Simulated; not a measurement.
Molecular dynamics of CH3FNP (part 2 of 2)

Continued. System: CH3FNP. Method: RKS r2SCAN-d3bj/6-31G*. The geometry comes from this level: PBE0-D4/def2-TZVP.

Geometry of the input (Å):
```
F  -0.8709  -2.2865  0.2865
C  -0.1526  -1.1739  0.3790
N  -0.4438  -0.1772  -0.3043
P  0.5835  1.2119  -0.0817
H  0.6595  -1.3010  1.1011
H  0.7529  1.4983  -1.4626
H  -0.4672  2.1604  0.0361
```

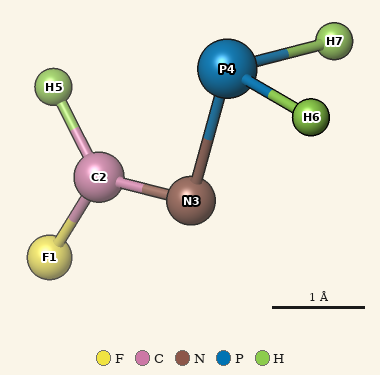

Figure 1. The geometry at step 23 of the log (ball-and-stick view, seen at a tilt; atoms are numbered from 1 in the order of the input).

**The program's output, continued**
```
md step    49: t =    98.00 fs  T =   267.1 K  F+E_penalty+E_count = -14576.10890804 eV  E_kin = 0.172617 eV  conserved = -14576.05846967 eV  (30 SCF iters, 3 dispersion substeps)
these checks for a lower state are left out or cut short: starts, cluster_reference, orbital_swaps, neighbouring_geometries, increment
813 factors; their error is unknown
mean field -14576.08012402 eV, -535.6610645359 hartree, gradient 1.9e-5 eV, S^2 0.000000; 0 other end points of the search recorded, 0 dependent functions left out
the calculation of the forces begins
reference -14576.08013041 eV, -535.6610647705 hartree; 20, 20 occupied and 50, 50 virtual orbitals, 813 factors
813 factors; their error is unknown
mean field evaluation 416: about -14576.0801 eV, gradient 1.8e-4 eV
mean field -14576.08012402 eV, -535.6610645359 hartree, gradient 1.9e-5 eV, S^2 0.000000; 1 other end points of the search recorded, 0 dependent functions left out
the calculation of the forces begins
reference -14576.08013041 eV, -535.6610647705 hartree; 20, 20 occupied and 50, 50 virtual orbitals, 813 factors
md step    50: t =   100.00 fs  T =   273.5 K  F+E_penalty+E_count = -14576.11295326 eV  E_kin = 0.176794 eV  conserved = -14576.06179379 eV  (49 SCF iters, 3 dispersion substeps)
Total energy: -14576.11295964 eV, -535.6622712225 hartree
Atom 0 at    -0.975329    -2.320350     0.226825 Å, force     0.375298     0.402358    -0.053102 eV/Å
Atom 1 at    -0.151173    -1.241634     0.495161 Å, force    -0.400012    -2.732152     1.099182 eV/Å
Atom 2 at    -0.243849    -0.261224    -0.224375 Å, force    -0.155833     2.242009    -0.647163 eV/Å
Atom 3 at     0.586776     1.301012    -0.164818 Å, force    -1.058764     0.167773     0.452918 eV/Å
Atom 4 at     0.443955    -1.602964     1.350555 Å, force     0.163522     0.764083    -0.021866 eV/Å
Atom 5 at    -0.154810     1.706335    -1.329512 Å, force     0.295392     0.433082     0.453931 eV/Å
Atom 6 at    -0.272117     2.128437     0.837964 Å, force     0.780399    -1.277154    -1.283900 eV/Å
Dipole moment:     0.167690     0.201130     0.269702 e Å
```

**Trajectory as extended XYZ (Å, eV, eV/Å), 14 of the 51 frames kept, from step=0 to step=50**
```
7
Properties=species:S:1:pos:R:3:forces:R:3 step=0 time_fs=0.0 energy=-14576.55008 temperature=700.0
F    -0.8709   -2.2865    0.2865   -0.2548  -0.4216  -0.0203
C    -0.1526   -1.1739    0.3790    0.4235  -0.3705   0.5102
N    -0.4438   -0.1772   -0.3043   -0.5319   0.4921  -0.6545
P     0.5835    1.2119   -0.0817    0.3120   0.2658   0.1367
H     0.6595   -1.3010    1.1011    0.1027  -0.0682   0.1152
H     0.7529    1.4983   -1.4626    0.0084   0.0326  -0.0854
H    -0.4672    2.1604    0.0361   -0.0599   0.0697  -0.0019
7
Properties=species:S:1:pos:R:3:forces:R:3 step=4 time_fs=8.0 energy=-14576.36586 temperature=429.9
F    -0.8543   -2.2840    0.3035    0.3310   0.2787  -0.0714
C    -0.1312   -1.1340    0.3678   -1.3918  -1.0267   0.7428
N    -0.5027   -0.1682   -0.3563    1.3345  -0.5206  -0.0021
P     0.5954    1.1890   -0.0755   -0.1626   0.2782   0.5173
H     0.5588   -1.2550    1.2408    0.0338   0.4431  -0.9262
H     0.7927    1.6538   -1.4005   -0.2844  -0.0860  -0.2284
H    -0.5223    2.0139    0.1808    0.1396   0.6333  -0.0321
7
Properties=species:S:1:pos:R:3:forces:R:3 step=8 time_fs=16.0 energy=-14576.34643 temperature=427.6
F    -0.8299   -2.2771    0.3196   -0.0838  -0.4889   0.2528
C    -0.1803   -1.1335    0.3714    0.2723   1.6758  -0.5605
N    -0.5131   -0.1730   -0.4109    0.8101  -0.6598   0.7818
P     0.6040    1.1726   -0.0634   -1.4147   1.5140  -0.2641
H     0.6432   -1.0618    1.1296   -0.6359  -0.7253  -0.3445
H     0.6740    1.7490   -1.3995   -0.1027  -0.3877   0.5124
H    -0.4813    2.1623    0.3288    1.1547  -0.9281  -0.3780
7
Properties=species:S:1:pos:R:3:forces:R:3 step=12 time_fs=24.0 energy=-14576.18846 temperature=205.7
F    -0.8090   -2.2825    0.3415   -0.9749  -0.4516  -0.3062
C    -0.2335   -1.0890    0.3503    1.6469  -2.1819   1.1289
N    -0.4937   -0.1888   -0.4462   -0.8271   2.3037  -0.6594
P     0.5997    1.1714   -0.0538    1.7062  -1.6780  -0.8270
H     0.6190   -1.1736    1.0224    0.0941   0.3248   0.5709
H     0.5220    1.7111   -1.3266    0.2331   0.3760  -0.8103
H    -0.2052    2.1374    0.3990   -1.8783   1.3069   0.9031
7
Properties=species:S:1:pos:R:3:forces:R:3 step=15 time_fs=30.0 energy=-14576.20556 temperature=223.6
F    -0.8110   -2.2961    0.3530   -0.7570   0.0257  -0.5266
C    -0.2236   -1.1051    0.3609    0.2382   0.8645  -1.3285
N    -0.4961   -0.1511   -0.4821    0.2610  -1.9754   2.4629
P     0.6043    1.1661   -0.0555   -0.5760   1.6634  -0.5747
H     0.5768   -1.1933    1.1086   -0.0058   0.6025   0.0477
H     0.4830    1.7446   -1.3869    0.2072   0.0552   0.7449
H    -0.3114    2.2105    0.5825    0.6324  -1.2360  -0.8256
7
Properties=species:S:1:pos:R:3:forces:R:3 step=19 time_fs=38.0 energy=-14576.25700 temperature=321.2
F    -0.8306   -2.3094    0.3548    0.3744   1.0899  -0.3590
C    -0.2002   -1.1001    0.3336   -0.2544  -0.6078   1.4543
N    -0.4902   -0.1641   -0.4521    0.3073  -0.3168  -0.3717
P     0.6069    1.1773   -0.0658    1.5518  -1.3242  -0.4796
H     0.4839   -0.9957    1.2139   -0.1763  -0.6787  -0.5909
H     0.5136    1.8698   -1.2657   -0.1817   0.3216  -0.6751
H    -0.3193    1.9162    0.5451   -1.6212   1.5161   1.0220
7
Properties=species:S:1:pos:R:3:forces:R:3 step=23 time_fs=46.0 energy=-14576.27779 temperature=348.2
F    -0.8431   -2.2939    0.3443   -0.2214  -0.0259  -0.3103
C    -0.1991   -1.1249    0.3529    0.2845  -0.2049   1.3876
N    -0.4714   -0.1908   -0.4328    0.5910   0.3926  -0.8375
P     0.6148    1.1878   -0.0788   -1.9198   1.1302   0.7187
H     0.4844   -1.0939    1.2330   -0.0661  -0.2244  -0.5325
H     0.4588    2.0285   -1.2528   -0.1919  -0.6606   0.2164
H    -0.5456    1.9065    0.6138    1.5236  -0.4069  -0.6425
7
Properties=species:S:1:pos:R:3:forces:R:3 step=27 time_fs=54.0 energy=-14576.39511 temperature=526.2
F    -0.8645   -2.2798    0.3237   -0.8663  -0.8749  -0.0811
C    -0.1942   -1.1551    0.4158    0.1638   1.6090  -2.2602
N    -0.4282   -0.2081   -0.4396    0.6761  -1.1656   2.1387
P     0.6025    1.2079   -0.0838    0.2960  -0.4341  -0.6722
H     0.5902   -1.3064    1.1542    0.2046   0.5664   0.3682
H     0.2891    1.9282   -1.2733    0.1207  -0.1455  -0.0510
H    -0.3577    1.9392    0.6002   -0.5948   0.4447   0.5576
7
Properties=species:S:1:pos:R:3:forces:R:3 step=31 time_fs=62.0 energy=-14576.32363 temperature=450.2
F    -0.9080   -2.2870    0.3011    0.5726   0.4586   0.3885
C    -0.1657   -1.1443    0.4138   -0.1320  -2.9969   0.6241
N    -0.3615   -0.2470   -0.3843   -0.8958   3.0062  -1.2981
P     0.5884    1.2252   -0.0954    0.1674  -0.0878   0.0293
H     0.6329   -1.2404    1.1243    0.2562  -0.3266   0.9476
H     0.1727    1.7620   -1.3215    0.0058   0.5550  -0.1952
H    -0.2993    2.0542    0.7152    0.0258  -0.6085  -0.4962
7
Properties=species:S:1:pos:R:3:forces:R:3 step=35 time_fs=70.0 energy=-14576.35259 temperature=525.5
F    -0.9377   -2.2844    0.2887    0.6015  -0.0070   0.0773
C    -0.1270   -1.2265    0.4275   -0.7649   2.4591  -0.7962
N    -0.3203   -0.2088   -0.3464   -0.1274  -2.5573   1.3188
P     0.5813    1.2393   -0.1161   -0.3425   1.1205  -0.0430
H     0.5360   -1.2865    1.3198   -0.2554  -0.3513  -0.5010
H     0.1007    1.8304   -1.3584    0.2724  -0.0159   0.7045
H    -0.3857    1.9984    0.7358    0.6162  -0.6483  -0.7603
7
Properties=species:S:1:pos:R:3:forces:R:3 step=38 time_fs=76.0 energy=-14576.33686 temperature=504.9
F    -0.9480   -2.2814    0.2810   -0.1966  -0.5837  -0.6206
C    -0.1210   -1.2358    0.4196   -0.7684   0.0664   1.4306
N    -0.2955   -0.2274   -0.2920    0.1003  -0.1139  -0.7365
P     0.5805    1.2548   -0.1356   -0.0584   0.2742   1.1517
H     0.4021   -1.4587    1.3726    0.6001   0.5946  -0.5424
H     0.1053    1.9485   -1.2606   -0.2353  -0.1104  -0.5342
H    -0.4537    1.8898    0.6686    0.5583  -0.1273  -0.1486
7
Properties=species:S:1:pos:R:3:forces:R:3 step=42 time_fs=84.0 energy=-14576.30798 temperature=498.5
F    -0.9663   -2.2929    0.2560    0.0549  -0.3392   0.1023
C    -0.1451   -1.2534    0.4652    0.0893   0.5022  -0.2673
N    -0.2603   -0.2449   -0.2532   -0.3231   0.4336  -0.9279
P     0.5850    1.2769   -0.1522   -1.3127   0.4620   0.8749
H     0.5418   -1.4520    1.2804    0.1738  -0.1997   0.4021
H     0.0329    1.9930   -1.3077    0.1226  -0.7403   0.4279
H    -0.5183    1.8273    0.7052    1.1952  -0.1185  -0.6120
7
Properties=species:S:1:pos:R:3:forces:R:3 step=46 time_fs=92.0 energy=-14576.19181 temperature=359.5
F    -0.9822   -2.3144    0.2323    0.8427   0.6044   0.7018
C    -0.1543   -1.2554    0.5176   -0.3305   1.1510  -2.7115
N    -0.2391   -0.2466   -0.2505   -0.6649  -1.0331   1.0469
P     0.5810    1.2987   -0.1562    1.7360  -1.7768  -0.7668
H     0.6333   -1.4775    1.2133    0.0246  -0.4575   0.9509
H    -0.0478    1.7495   -1.3135   -0.2340   0.5584  -0.4259
H    -0.2869    1.8807    0.6893   -1.3739   0.9536   1.2046
7
Properties=species:S:1:pos:R:3:forces:R:3 step=50 time_fs=100.0 energy=-14576.11295 temperature=273.5
F    -0.9753   -2.3203    0.2268    0.3753   0.4024  -0.0531
C    -0.1512   -1.2416    0.4952   -0.4000  -2.7322   1.0992
N    -0.2438   -0.2612   -0.2244   -0.1558   2.2420  -0.6472
P     0.5868    1.3010   -0.1648   -1.0588   0.1678   0.4529
H     0.4440   -1.6030    1.3506    0.1635   0.7641  -0.0219
H    -0.1548    1.7063   -1.3295    0.2954   0.4331   0.4539
H    -0.2721    2.1284    0.8380    0.7804  -1.2772  -1.2839
```

**Results in brief**

- outcome: finished
- mean temperature over the second half: 416 K
- trajectory: 50 steps, 100 fs
- ensemble: nvt_nose_hoover
- temperature in the input: 700 K
- time step: 2 fs
- potential energy (last step): −14576.1130 eV
- mean-field energy (last step): −14576.0801 eV
- dispersion energy (last step): −0.0328 eV
- SCF solution under orbital rotations (last step): stable
- largest force (length of the vector) (last step): 2.972 eV/Å
- dipole moment (last step): 1.81 D
- hardware: 2 threads of INTEL XEON PLATINUM @ 2.30GHz, 23 GiB of memory available, shared host
- wall time: 41 s (CPU time 78 s)
- peak memory: 0.15 GiB

**Notes**

Warnings of the run: the dispersion correction has no parameters fitted for this combination and takes those fitted for r2SCAN with other terms. So short a trajectory is not equilibrated. The mean temperature stays far from the 700 K of the thermostat over the second half: the run isn't equilibrated.

Hardware used: 2 threads of Intel Xeon Platinum 8581C. The machine was shared, and the program was a development build.
